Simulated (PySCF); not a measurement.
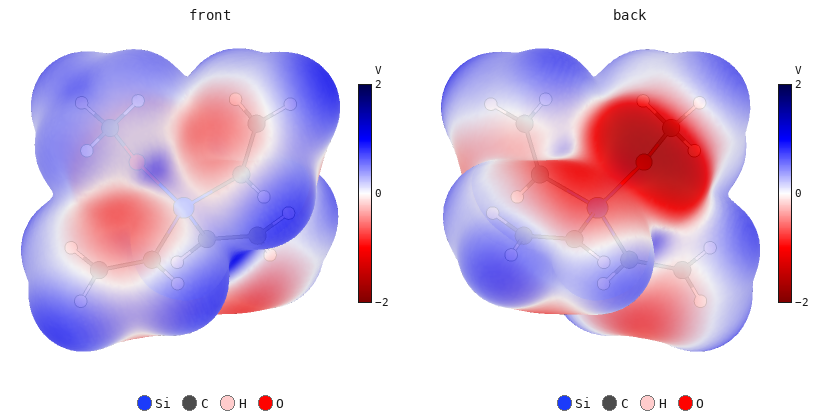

C7H12OSi (Si(vinyl)3(OMe)). The molecular electrostatic potential painted on the density surface at 0.002 e/bohr³, seen from the front and from behind; the colour scale runs from red (negative) to blue (positive).

Geometry: PBE0-D3(BJ)/def2-SVP.

All numbers below come from PBE0/pcSseg-1, SCF density, gas phase, non-relativistic (PySCF).

Input file:

```
{"job": {"kind": "nmr", "xc": "PBE0", "basis": "pcSseg-1"}, "charge": 0, "multiplicity": 1}
Si     0.272597     0.036053     0.133261
C      0.179024    -0.068641     2.000048
C      0.007211    -1.224649     2.652988
H      0.289998     0.847713     2.596289
H     -0.107623    -2.174043     2.116559
H     -0.025307    -1.282385     3.747026
C      2.043219    -0.075502    -0.436025
C      2.633553     0.839377    -1.213485
H      2.637548    -0.934527    -0.096506
H      2.088288     1.716244    -1.581177
H      3.681247     0.753523    -1.524167
C     -0.512549     1.627783    -0.462374
C     -1.084151     1.737596    -1.668630
H     -0.510253     2.512328     0.189117
H     -1.119069     0.889668    -2.363126
H     -1.542583     2.669000    -2.020717
O     -0.503509    -1.285820    -0.534667
C     -1.866496    -1.573625    -0.390745
H     -2.155650    -1.706317     0.667389
H     -2.087744    -2.510248    -0.925739
H     -2.504521    -0.777547    -0.814909
```

Command:

```sh
OMP_NUM_THREADS=2 python probes_run.py task.json out
```

Q: Where is the surface potential most negative and most positive?

A: The most negative region (about −1.6 V) lies over O17, the most positive (about +0.8 V) over Si1, H14 and H16. O17 is a likely acceptor of a hydrogen bond.

Q: What dipole moment does the calculation give?

A: Its dipole moment is 1.07 D.

Cost: the PBE0/pcSseg-1 NMR shielding run behind this (21 atoms in its input) needed 24 s of wall time on 2 threads of AMD EPYC 9R45, with a peak memory of 2 GiB. The host was shared with other jobs, which can slow a run.
